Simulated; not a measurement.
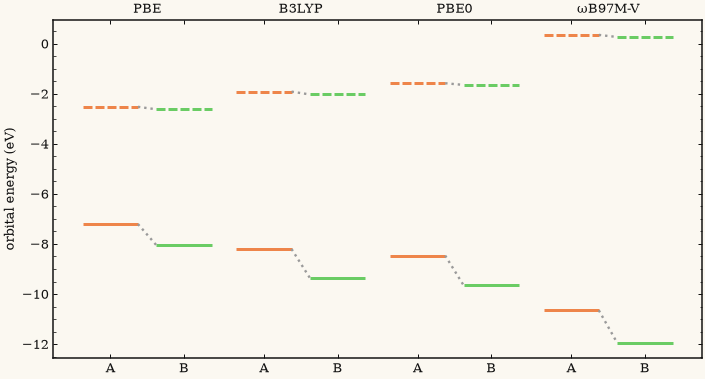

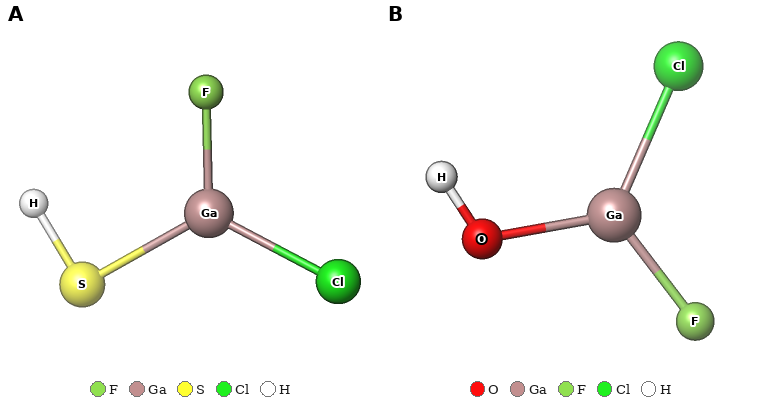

One change: A, GaHSClF (SMILES [F][Ga]([SH])[Cl]), becomes B, GaHOClF (SMILES [OH][Ga]([F])[Cl]). SH on Ga is replaced by OH. HOMO (solid) and LUMO (dashed) computed in def2-TZVPP at PBE0-D4/def2-TZVP geometries, both minima by their frequencies, gas phase. Empty levels above zero depend strongly on the basis.

Q: What does the change do to HOMO and LUMO?

A: PBE: the HOMO falls by 0.85 eV, the LUMO falls by 0.10 eV, and the separation goes from 4.68 to 5.43 eV. B3LYP: the HOMO falls by 1.16 eV, the LUMO falls by 0.11 eV, and the separation goes from 6.29 to 7.34 eV. PBE0: the HOMO falls by 1.19 eV, the LUMO falls by 0.07 eV, and the separation goes from 6.88 to 8.01 eV. ωB97M-V: the HOMO falls by 1.31 eV, the LUMO falls by 0.08 eV, and the separation goes from 11.00 to 12.22 eV.

Q: Do the functionals agree on the effect?

A: They agree on the direction for both levels; the HOMO shift lies between −1.31 and −0.85 eV and the LUMO shift between −0.11 and −0.07 eV, while the separations themselves differ by up to 6.8 eV between functionals.
